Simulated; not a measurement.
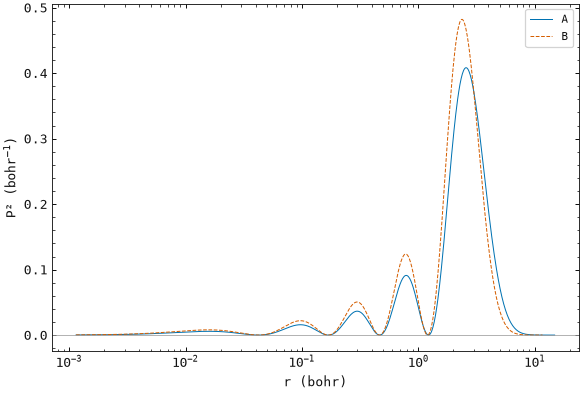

The neutral ruthenium atom was computed in two configurations: [Kr] 4d4 5s1 5p3; [Kr] 4d6 5s1 5p1. All numbers are computed, not measured: scalar-relativistic Kohn-Sham, LDA (Slater exchange, Perdew-Wang correlation), spin-unpolarised, spherical densities, finite nucleus (the in-house radial solver).

The plot shows P² of the 5s orbital in both runs (large components where relativistic).

> Assign A and B.

A is [Kr] 4d6 5s1 5p1 (⟨r⟩ = 3.10 bohr, eigenvalue −6.42 eV); B is [Kr] 4d4 5s1 5p3 (⟨r⟩ = 2.75 bohr, eigenvalue −9.62 eV). The orbital is smaller where the other electrons screen the nucleus less.

Cost: of two timed runs behind this, the shorter needed 0.1 s of wall time and the longer 0.11 s, on one thread (processor not recorded).
